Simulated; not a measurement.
## Simulated STM of 1T-CdF2, 2 layers, AA

Wanted: filled- and empty-state images of 1T-CdF2, 2 layers, AA.

Method: plane-wave DFT, PBE-D4, built-in PAW, in the first sound run; inputs show where later runs differ.

**1. Starting point**

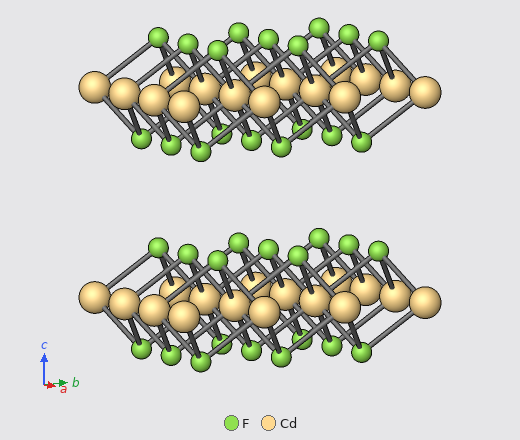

The cell as given, from the side, with the c axis up (fluorine green, cadmium orange). 3×3×1 cells are drawn. Some periodic images of atoms are drawn too.

The cell holds 6 atoms: 4 F and 2 Cd. Cell: a = 2.723 Å, b = 2.723 Å, c = 45.768 Å, α = 90.0°, β = 90.0°, γ = 120.0°. Vacuum lies along c.

**2. Relaxation**

The starting cell is a guess, so the in-plane lattice and the atoms are relaxed first, with the slab cut off from its images along the normal.

File input.yaml:

```yaml
crystal:
  lattice:
    - [2.723288, 0.0, 0.0]
    - [-1.361644, 2.3584365898, 0.0]
    - [0.0, 0.0, 45.7676157907]
  atoms:
    - { symbol: F, position: [0.6666666667, 0.3333333333, 0.4195106009] }
    - { symbol: Cd, position: [0.0, 0.0, 0.4450068809] }
    - { symbol: F, position: [0.3333333333, 0.6666666667, 0.4705031609] }
    - { symbol: F, position: [0.6666666667, 0.3333333333, 0.5294968391] }
    - { symbol: Cd, position: [0.0, 0.0, 0.5549931191] }
    - { symbol: F, position: [0.3333333333, 0.6666666667, 0.5804893991] }
  periodic: [true, true, false]
kpoints:
  mp_grid: { grid: [12, 12, 1] }
hamiltonian:
  xc: pbe
  dispersion: d4
scf:
  occupations: { method: fermi_dirac, width: 0.05 }
  convergence: { dr2_threshold: 1.0e-09 }
relax:
  f_tol: 0.015
  max_steps: 90
  cell: {}
output:
  write_potential: true
  write_density: true
  volumetric_format: npy
```

Command:

```console
dft run input.yaml --threads 4 --pin off --max-ram 6144MiB --backend cpu --events-out ev --progress --plain --runs-dir out
```

Numbers of over 12 decimals in the logs are rounded to 6 here.

The program printed:

```text
Warning: relax.cell: scf.convergence.dr2_threshold = 1e-9 eV is looser than the 1.98916516251e-10 eV advised for a relaxation that steers and ends on the stress (1e-10 eV for each atom of the cell: 6, times the square of relax.cell.stress_2d_tol = 0.05 N/m over 17.4 Å (the atoms' height at the walk's start and 5 Å past either face), 2.879e-2 GPa, over a crystal's default 0.05). What an SCF threshold leaves in a stress goes as its square root, and in the free energy as the threshold itself, and one threshold admits the most on a small cell: [figures from the program's tests cut] Set scf.convergence.dr2_threshold to 1.98916516251e-10 eV or tighter. [rest of the remark cut]
Engine: dft, x86_64-unknown-linux-gnu
Pseudopotentials: kind: paw
Pseudopotential: F, paw, valence charge 7, recommended cutoff 420 eV (normal), F.paw
Pseudopotential: Cd, paw, valence charge 20, recommended cutoff 420 eV (normal), Cd.paw
Functional definition: PBE
  parameter kappa = 0.804
  parameter beta = 0.066725
  exchange = pbe_x(kappa = kappa, mu = beta*pi^2/3)
  correlation = pbe_c(beta = beta)
Crystal: 6 atoms, lattice volume = 293.952 Å³
Basis set: ecut = 420 eV, 5763 PW (Γ), exchange–correlation on 40×40×640 points (8 copies of the dense FFT grid, shifted against one another)
Bands: 41, of which v1, the nominal top of the filled ones, is band 34 counted from 1 (33 counted from 0)
Symmetry: 12 space group operations
Space group: P-3m1 (ITA 164), of the structure as read, at distance tolerance 6.6e-5 Å
k-points: 19 of 144
Non-local potential: F, projectors of the file, l = 0: 2, l = 1: 2, l = 2: 1
Non-local potential: Cd, projectors of the file, l = 0: 3, l = 1: 2, l = 2: 2, l = 3: 1
PAW form: soft (Blöchl's): semilocal exchange-correlation on the pseudo side does not see the compensation charge
PAW one-centre angular grid: F, 110 points (default); XC on 64 Gauss nodes
PAW one-centre angular grid: Cd, 590 points (default); XC on 64 Gauss nodes
Initial density: superposition of atomic densities (neutral atoms: chi_scale 0, normalization atom), corrected by the library's trained network
Initial wavefunctions: pseudopotential atomic-orbital guess
Functional: x = pbe(κ = 0.804, μ = 0.219515), c = pbe(β = 0.066725)
SCF iter   1: F=—  HF=-19735.171418 eV  |F-HF|=—  |Δ(HF+E_count)|=         —  Δρ=4.27e-3  dr2=4.72e-2  ethr=1.77e-3  ⟨swp⟩=16.8  Hψ=6358  notcnv=0  defer=12
preconditioner: auto → Resta (q_TF=auto, 2.138 Å⁻¹)  ε∞=1.8  [insulator: Δε(μ)=4.197 eV  Ē_g=17.520 eV  σ=0.050 eV  W_gap=1.00  n_scr=30 (ndim 8)  ℏωp=15.6 eV  f_vac=0.782  D(μ)=0.00/eV (n_scr^D=0)  ε∞_Penn≈1.8  vacuum switching on, ρ_ref=2.2e-2 e/Å³]
SCF iter   2: F=—  HF=-19735.159266 eV  |F-HF|=—  |Δ(HF+E_count)|=   1.22e-2  Δρ=1.91e-3  dr2=6.01e-3  ethr=6.94e-5  ⟨swp⟩=4.5  Hψ=2092  notcnv=0  defer=31
SCF iter   3: F=—  HF=-19735.157646 eV  |F-HF|=—  |Δ(HF+E_count)|=   1.62e-3  Δρ=5.90e-4  dr2=1.12e-3  ethr=8.83e-6  ⟨swp⟩=3.8  Hψ=1855  notcnv=0  defer=31
SCF iter   4: F=—  HF=-19735.157649 eV  |F-HF|=—  |Δ(HF+E_count)|=   3.59e-6  Δρ=1.90e-4  dr2=9.97e-5  ethr=1.64e-6  ⟨swp⟩=4.1  Hψ=1571  notcnv=0  defer=32
SCF iter   5: F=—  HF=-19735.157621 eV  |F-HF|=—  |Δ(HF+E_count)|=   2.85e-5  Δρ=5.15e-5  dr2=8.27e-6  ethr=1.47e-7  ⟨swp⟩=4.5  Hψ=2065  notcnv=0  defer=32
SCF iter   6: F=—  HF=-19735.157633 eV  |F-HF|=—  |Δ(HF+E_count)|=   1.23e-5  Δρ=2.16e-5  dr2=9.99e-7  ethr=1.22e-8  ⟨swp⟩=3.7  Hψ=1828  notcnv=0  defer=33
SCF iter   7: F=—  HF=-19735.157734 eV  |F-HF|=—  |Δ(HF+E_count)|=   1.01e-4  Δρ=6.09e-6  dr2=1.05e-7  ethr=1.47e-9  ⟨swp⟩=3.7  Hψ=1912  notcnv=0  defer=36
SCF iter   8: F=—  HF=-19735.157734 eV  |F-HF|=—  |Δ(HF+E_count)|=   4.50e-8  Δρ=2.32e-6  dr2=1.67e-8  ethr=1.55e-10  ⟨swp⟩=3.3  Hψ=1704  notcnv=0  defer=36
SCF iter   9: F=-19735.157734 eV  HF=-19735.157734 eV  |F-HF|=6.44e-10  |Δ(HF+E_count)|=   1.97e-9  Δρ=3.56e-7  dr2=4.28e-10  ethr=1.47e-12  ⟨swp⟩=10.8  Hψ=7455  notcnv=0
SCF 1 converged in 9 iterations: F = -19735.157734 eV  dr2 = 4.28e-10
  greatest PAW one-centre occupation: 1.002 electrons in one spin orbital (limit 2), on the Cd atom at site 4 (counted from 0), in its partial waves of l = 1
relax step   1: F+E_penalty+E_count = -19735.15773393 eV  Δ(F+E_penalty+E_count) = +0.000e0 eV  max|allowed force component| = 7.120e0 eV/Å  Δτ_max = 0.0000 Å  P = +119.326 N/m  Ω = 293.952 Å³  fix = [c, alpha, beta]  reactions: c +0.000 N/m  (9 SCF iters, accepted)
Crystal: 6 atoms, lattice volume = 323.276 Å³
Basis set: ecut = 420 eV, 6345 PW (Γ), exchange–correlation on 40×40×640 points (8 copies of the dense FFT grid, shifted against one another)
Initial density: handed on by an earlier stage of this run
Initial wavefunctions: those handed on with the density
iter 1 solved again at ethr=6.98e-4 eV; its pass at ethr=3.10e-3 eV (dr2=4.75e-1 eV) is discarded
SCF iter   1: F=—  HF=-19740.716920 eV  |F-HF|=—  |Δ(HF+E_count)|=         —  Δρ=1.50e-2  dr2=4.74e-1  ethr=6.98e-4  ⟨swp⟩=3.2  Hψ=5824  notcnv=0  defer=1
preconditioner: auto → Resta (q_TF=auto, 2.104 Å⁻¹)  ε∞=1.8  [insulator: Δε(μ)=3.669 eV  Ē_g=16.361 eV  σ=0.050 eV  W_gap=1.00  n_scr=30 (ndim 8)  ℏωp=14.9 eV  f_vac=0.782  D(μ)=0.00/eV (n_scr^D=0)  ε∞_Penn≈1.8  vacuum switching on, ρ_ref=1.9e-2 e/Å³]
SCF iter   2: F=—  HF=-19740.541899 eV  |F-HF|=—  |Δ(HF+E_count)|=   1.75e-1  Δρ=3.56e-3  dr2=3.98e-2  ethr=6.96e-4  ⟨swp⟩=4.3  Hψ=2102  notcnv=0  defer=23
SCF iter   3: F=—  HF=-19740.530112 eV  |F-HF|=—  |Δ(HF+E_count)|=   1.18e-2  Δρ=1.48e-3  dr2=4.39e-3  ethr=5.86e-5  ⟨swp⟩=4.3  Hψ=2009  notcnv=0  defer=30
SCF iter   4: F=—  HF=-19740.529556 eV  |F-HF|=—  |Δ(HF+E_count)|=   5.56e-4  Δρ=4.93e-4  dr2=3.55e-4  ethr=6.45e-6  ⟨swp⟩=3.2  Hψ=1594  notcnv=0  defer=35
SCF iter   5: F=—  HF=-19740.529786 eV  |F-HF|=—  |Δ(HF+E_count)|=   2.30e-4  Δρ=1.49e-4  dr2=4.31e-5  ethr=5.22e-7  ⟨swp⟩=3.2  Hψ=1616  notcnv=0  defer=35
SCF iter   6: F=—  HF=-19740.529844 eV  |F-HF|=—  |Δ(HF+E_count)|=   5.75e-5  Δρ=3.74e-5  dr2=3.32e-6  ethr=6.33e-8  ⟨swp⟩=2.9  Hψ=1596  notcnv=0  defer=35
SCF iter   7: F=—  HF=-19740.529956 eV  |F-HF|=—  |Δ(HF+E_count)|=   1.12e-4  Δρ=1.62e-5  dr2=6.10e-7  ethr=4.89e-9  ⟨swp⟩=3.6  Hψ=1722  notcnv=0  defer=36
SCF iter   8: F=—  HF=-19740.529956 eV  |F-HF|=—  |Δ(HF+E_count)|=   4.83e-8  Δρ=3.78e-6  dr2=2.25e-8  ethr=8.97e-10  ⟨swp⟩=3.7  Hψ=1655  notcnv=0  defer=36
SCF iter   9: F=-19740.529956 eV  HF=-19740.529956 eV  |F-HF|=1.16e-9  |Δ(HF+E_count)|=   2.56e-8  Δρ=6.10e-7  dr2=6.21e-10  ethr=1.47e-12  ⟨swp⟩=11.0  Hψ=7472  notcnv=0
SCF 2 converged in 9 iterations: F = -19740.529956 eV  dr2 = 6.21e-10
[...]
relax step  16: F+E_penalty+E_count = -19744.58843624 eV  Δ(F+E_penalty+E_count) = +2.454e-4 eV  max|allowed force component| = 2.042e-3 eV/Å  Δτ_max = 0.0019 Å  P = -0.022 N/m  Ω = 493.993 Å³  energy of the carried Pulay correction = -1.896e-2 eV  fix = [c, alpha, beta]  reactions: c -0.000 N/m  (7 SCF iters, accepted)
relax step  17: F+E_penalty+E_count = -19744.60973815 eV  Δ(F+E_penalty+E_count) = -2.130e-2 eV  max|allowed force component| = 1.128e-3 eV/Å  Δτ_max = 0.0000 Å  P = +0.143 N/m  Ω = 493.993 Å³  fix = [c, alpha, beta]  reactions: c +0.000 N/m  stress off target by 1.43e-1 N/m on what of the cell is left free  SCF on the basis re-selected at this cell (its energy is not comparable with the rows above)  (7 SCF iters)
relax step  18: F+E_penalty+E_count = -19744.60913447 eV  Δ(F+E_penalty+E_count) = +6.037e-4 eV  max|allowed force component| = 1.304e-4 eV/Å  Δτ_max = 0.0056 Å  P = +0.006 N/m  Ω = 495.123 Å³  energy of the carried Pulay correction = -7.234e-4 eV  fix = [c, alpha, beta]  reactions: c +0.000 N/m  (8 SCF iters, accepted)
iter 1 solved again at ethr=2.55e-6 eV; its pass at ethr=3.10e-3 eV (dr2=1.73e-3 eV) is discarded
SCF iter   1: F=—  HF=-19744.609516 eV  |F-HF|=—  |Δ(HF+E_count)|=         —  Δρ=1.19e-5  dr2=5.50e-8  ethr=2.55e-6  ⟨swp⟩=4.7  Hψ=7353  notcnv=0  defer=1
eigensolver tolerance schedule: the retry pair's looser diagonalisation over-reported the residual by 31513.12 of it (diagonalisation noise at an unbounded share of the residual, at the tolerance the schedule requests for it); recorded, not acted on — ethr = c·dr2/N_el stays at c = 1.0e-1
preconditioner: auto → Resta (q_TF=auto, 1.960 Å⁻¹)  ε∞=1.7  [insulator: Δε(μ)=3.503 eV  Ē_g=14.469 eV  σ=0.050 eV  W_gap=1.00  n_scr=28 (ndim 8)  ℏωp=12.0 eV  f_vac=0.810  D(μ)=0.00/eV (n_scr^D=0)  ε∞_Penn≈1.7  vacuum switching on, ρ_ref=1.5e-2 e/Å³]
SCF iter   2: F=—  HF=-19744.609707 eV  |F-HF|=—  |Δ(HF+E_count)|=   1.91e-4  Δρ=5.94e-6  dr2=1.65e-8  ethr=8.09e-11  ⟨swp⟩=5.2  Hψ=2890  notcnv=0
SCF iter   3: F=—  HF=-19744.609767 eV  |F-HF|=—  |Δ(HF+E_count)|=   6.04e-5  Δρ=1.82e-6  dr2=8.49e-9  ethr=2.43e-11  ⟨swp⟩=2.8  Hψ=1410  notcnv=0
SCF iter   4: F=—  HF=-19744.609774 eV  |F-HF|=—  |Δ(HF+E_count)|=   6.42e-6  Δρ=6.73e-7  dr2=1.28e-9  ethr=1.25e-11  ⟨swp⟩=2.9  Hψ=1418  notcnv=0
iter 5 met the thresholds in force, and the SCF goes on: an eigenvalue changes by 7.27 meV, over its tolerance of 1.01 meV (output.eigenvalues, Limitations)
SCF iter   5: F=-19744.609775 eV  HF=-19744.609775 eV  |F-HF|=2.94e-7  |Δ(HF+E_count)|=   7.57e-7  Δρ=1.56e-7  dr2=3.78e-11  ethr=1.47e-12  ⟨swp⟩=21.2  Hψ=6128  notcnv=0
iter 6 met the thresholds in force, and the SCF goes on: an eigenvalue changes by 7.42 meV, over its tolerance of 1.00 meV (output.eigenvalues, Limitations)
SCF iter   6: F=-19744.609775 eV  HF=-19744.609775 eV  |F-HF|=6.42e-8  |Δ(HF+E_count)|=   2.30e-7  Δρ=4.45e-8  dr2=4.65e-12  ethr=1.00e-12  ⟨swp⟩=10.1  Hψ=4528  notcnv=0
Mixer restart at iter 6: flushing history
SCF iter   7: F=-19744.609775 eV  HF=-19744.609775 eV  |F-HF|=6.55e-11  |Δ(HF+E_count)|=   6.38e-8  Δρ=5.97e-8  dr2=1.13e-11  ethr=1.00e-12  ⟨swp⟩=10.6  Hψ=4544  notcnv=0
SCF 19 converged in 7 iterations: F = -19744.609775 eV  dr2 = 1.13e-11
relax step  19: F+E_penalty+E_count = -19744.60977482 eV  Δ(F+E_penalty+E_count) = -6.404e-4 eV  max|allowed force component| = 1.304e-4 eV/Å  Δτ_max = 0.0000 Å  P = +0.011 N/m  Ω = 495.123 Å³  fix = [c, alpha, beta]  reactions: c +0.000 N/m  stress off target by 1.10e-2 N/m on what of the cell is left free  SCF on the basis re-selected at this cell (its energy is not comparable with the rows above)  (7 SCF iters)
basis re-selected at this cell: Δ(F+E_penalty+E_count) = -6.404e-4 eV, ΔP = +0.005 N/m vs the last step (what re-selecting the basis moved, of the pressure what is left beyond the Pulay correction that the steps carried, after the strain that the cell walked since its last selection, with what the two solves' SCF thresholds leave and, on support functions, any second-order correction that the steps lacked; it is no m [...]
WARN: The output density's exchange-correlation potential varies sharply where the density is thin. Do not read a vacuum level from v_tot or v_xc, or from such a field of the output density. On a cell that repeats whose density bears no net charge and no dipole along the vacuum's axis use v_es (v_loc + v_h of the components); under efield.dipole_correction with no amplitude use v_es + v_field, which holds any externa [...]
SCF converged after 7 iterations
an eigenvalue changed by more than its tolerance at an iteration that met the thresholds in force, so the SCF went on 2 times, its first undamped step at iteration 6: the last check found none over its tolerance
Free energy (F): -19744.609775 eV
Harris-Foulkes:  -19744.609775 eV  (|F-HF|=6.55e-11)
Internal energy: -19744.609775 eV  (E = F + TS)
E sigma→0 (E₀):  -19744.609775 eV
Fermi energy:    -6.940500 eV
--- Per-component energies (eV) ---
  E_band       = -1992.933000
  E_kinetic    = 1833.631274
  E_local      = -351734.834663  (includes V_loc(G=0)·N_el)
  E_nonlocal   = 367.339560
  E_hartree    = 174871.600483
  E_xc         = -669.506248
  E_vxc        = -847.999498  (∫ρ·V_xc dr)
  E_paw        = -8974.581829  (= ΣΔE_a)
  E_vpaw       = -1354.279134  (= ΣTr[D̂ρ^β])
  E_aug_tail   = 0.008263  (compensation charges beyond the density's cutoff)
  E_ewald      = 164562.454985
  E_disp       = -0.721602  (pairwise vdW)
  E_smearing   = -0.000000  (= −TS)
  E_closure    = -0.000000  (closes the sum)
  Σ components = -19744.609775   (vs F -19744.609775, Δ=0.00e0)
--- Forces (eV/Å), atoms counted from 1 ---
  atom   1  F     -0.00000000     0.00000000    -0.00013039
  atom   2  Cd    -0.00000000     0.00000000     0.00012897
  atom   3  F      0.00000000    -0.00000000     0.00007729
  atom   4  F     -0.00000000     0.00000000    -0.00007729
  atom   5  Cd     0.00000000    -0.00000000    -0.00012897
  atom   6  F      0.00000000    -0.00000000     0.00013039
  max |Σ_I F_I| component: 6.07e-18 eV/Å
--- 2D stress c σ (N/m, compression-positive) ---
        0.010975       0.000000      -0.000000
        0.000000       0.010975      -0.000000
       -0.000000      -0.000000       0.000000
  P = ½ c Tr σ = 0.0110 N/m
--- Band table (eV; the first three rows and the last of 19) ---
  k-point 0: bands = [... 30 lower, -8.8550, -8.8550, -8.7883, -8.7883, -5.2851, -4.4128, -1.5935 (-1.5935°), -0.6779 (-0.6779°), ... 3 higher]
  k-point 1: bands = [... 30 lower, -8.9366, -8.8887, -8.8738, -8.8027, -5.0671, -4.2465, -1.4555 (-1.4555°), -0.5567 (-0.5567°), ... 3 higher]
  k-point 2: bands = [... 30 lower, -9.1504, -9.0727, -8.9105, -8.8299, -4.4829, -3.7841, -1.0744 (-1.0744°), -0.2140 (-0.2140°), ... 3 higher]
  k-point 18: bands = [... 30 lower, -9.2143, -9.2143, -8.9713, -8.9713, -1.1131, -0.8293, 1.5976, 2.1727, ... 3 higher]
  ° read free of the cell's end (the report's vacuum.weakly_bound_levels)
  °? not known for the slab's own: over its row's bound_up_to_ev there, or no deeper under its free states than its continued_xc_part_ev in size
--- Relaxed structure (15 steps of the walk, 15 accepted, 4 SCFs on fresh bases) ---
  F+E_penalty+E_count = -19744.60977482 eV   max|allowed force component| = 1.304e-4 eV/Å   (the final SCF, on the basis selected at the relaxed cell)
  cell:  # Å, volume = 495.1234 Å³
    - [3.534372, 0.0, 0]
    - [-1.767186, 3.060856, 0]
    - [0, 0, 45.7676157907]
  atoms:
    - { symbol: F, position: [0.666667, 0.333333, 0.431711] }
    - { symbol: Cd, position: [1.0738006076922333e-17, 0, 0.453639] }
    - { symbol: F, position: [0.333333, 0.666667, 0.475395] }
    - { symbol: F, position: [0.666667, 0.333333, 0.524605] }
    - { symbol: Cd, position: [-1.0738006076922333e-17, 0, 0.546361] }
    - { symbol: F, position: [0.333333, 0.666667, 0.568289] }
```

It took 90 s on 4 threads of Intel Xeon 6975P-C (Granite Rapids), shared host; peak memory 1.1 GiB; 5.5 min of CPU time.

Step by step:

```csv
step,energy less that of the first step (eV),largest force component (eV/Å),volume (Å³)
1,0.0000,7.1196,293.95
2,-5.3722,2.4298,323.28
3,-7.0545,0.8290,354.01
4,-7.6334,0.1392,386.38
5,-7.6519,0.0248,395.42
6,-7.6532,0.0075,394.39
7*,-8.4769,0.0285,394.39
8,-8.9957,0.1315,429.17
9,-9.1848,0.0672,465.42
10,-9.1861,0.0143,471.79
11,-9.1875,0.0048,471.03
12*,-9.4015,0.0085,471.03
13,-9.4316,0.0080,484.84
14,-9.4231,0.0859,497.82
15,-9.4309,0.0077,493.73
16,-9.4307,0.0020,493.99
17*,-9.4520,0.0011,493.99
18,-9.4514,0.0001,495.12
19*,-9.4520,0.0001,495.12
```

Relaxation steps marked * repeat the geometry before them on a plane-wave basis chosen anew for their cell, so energy and pressure can jump there.

The run keeps the 12 symmetry operations that it works with, so distortions that break them were not tested.

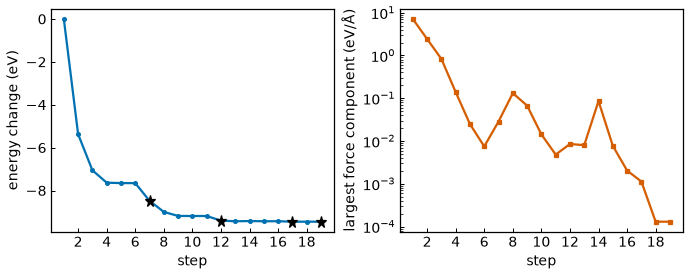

Energy and largest force along the relaxation. Stars mark steps on a basis chosen anew.

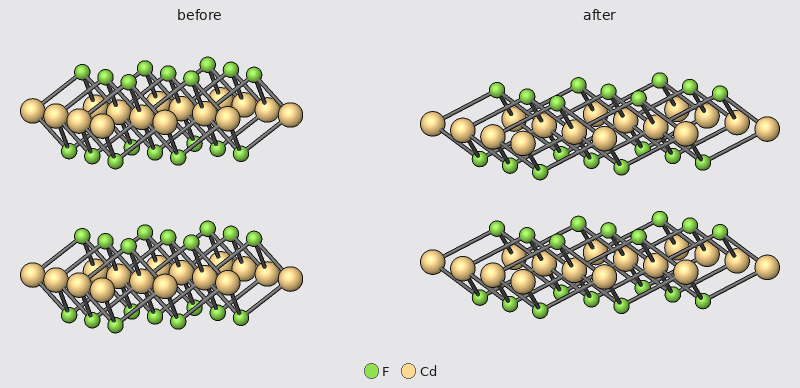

The structure before and after the relaxation, drawn at the same scale.

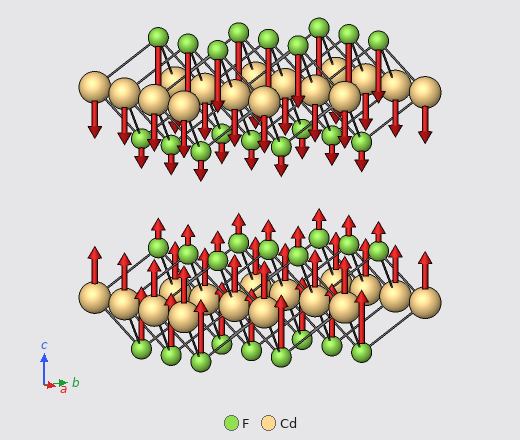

Displacements in the relaxation, exaggerated, measured against the changing cell; the longest in the cell stands for 0.56 Å. 3×3×1 cells are drawn. Some periodic images of atoms are drawn too.

```csv
cell as run,before,after,change
a (Å),2.723,3.534,+29.8 %
b (Å),2.723,3.534,+29.8 %
```

The atoms that moved most (Å, along periodic axes as changes of fractional coordinates times the final cell, across vacuum about the mean position):

```csv
atom,dx,dy,dz,length
F6,0.000,0.000,-0.558,0.558
F1,0.000,0.000,0.558,0.558
Cd5,0.000,0.000,-0.395,0.395
Cd2,0.000,0.000,0.395,0.395
F3,0.000,0.000,0.224,0.224
F4,0.000,0.000,-0.224,0.224
```

Final coordinates:

```xyz
6
Lattice="3.5344 0.0000 0.0000 -1.7672 3.0609 0.0000 0.0000 0.0000 45.7676" Properties=species:S:1:pos:R:3
F     1.7672    1.0203   19.7584
Cd    0.0000    0.0000   20.7620
F     0.0000    2.0406   21.7577
F     1.7672    1.0203   24.0099
Cd    0.0000    0.0000   25.0056
F     0.0000    2.0406   26.0092
```

This step gave:

| Item | Value |
| --- | --- |
| gap on the k-mesh | 3.503 eV |

The lattice constant a goes from 2.723 to 3.534 Å.

[end of part 1 of 3]

[Logs are printed without paths, hosts, clocks, repeated set-up lines and the standing remarks that a program may print on its own settings, such as how far it seeks lower states.]

[Hosts, paths, dates, database ids (printed as entryN), source tags and the programs' standing remarks are cut or masked in the printed files.]
